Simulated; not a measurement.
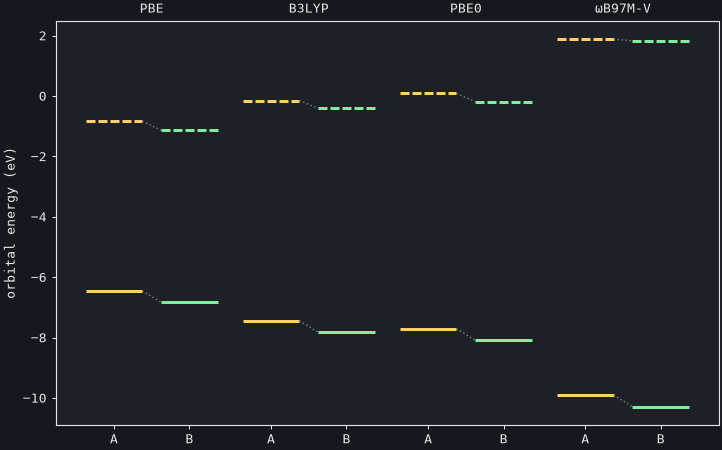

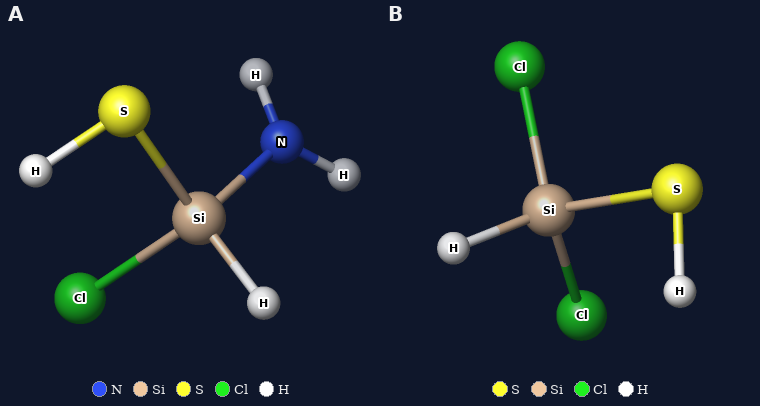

One change: A, SiNH₄SCl (SMILES N[Si@@H](S)Cl), becomes B, SiH₂SCl₂ (SMILES S[SiH](Cl)Cl). NH₂ on Si is replaced by Cl. HOMO (solid) and LUMO (dashed) computed in def2-TZVPP at PBE0-D4/def2-TZVP geometries, both minima by their frequencies, gas phase. Empty levels above zero depend strongly on the basis.

What does the change do to HOMO and LUMO?

PBE: the HOMO falls by 0.38 eV, the LUMO falls by 0.30 eV, and the separation goes from 5.62 to 5.70 eV. B3LYP: the HOMO falls by 0.38 eV, the LUMO falls by 0.26 eV, and the separation goes from 7.29 to 7.41 eV. PBE0: the HOMO falls by 0.39 eV, the LUMO falls by 0.27 eV, and the separation goes from 7.79 to 7.91 eV. ωB97M-V: the HOMO falls by 0.38 eV, the LUMO falls by 0.06 eV, and the separation goes from 11.79 to 12.11 eV.

Do the functionals agree on the effect?

They agree on the direction for both levels; the HOMO shift lies between −0.39 and −0.38 eV and the LUMO shift between −0.30 and −0.06 eV, while the separations themselves differ by up to 6.4 eV between functionals.
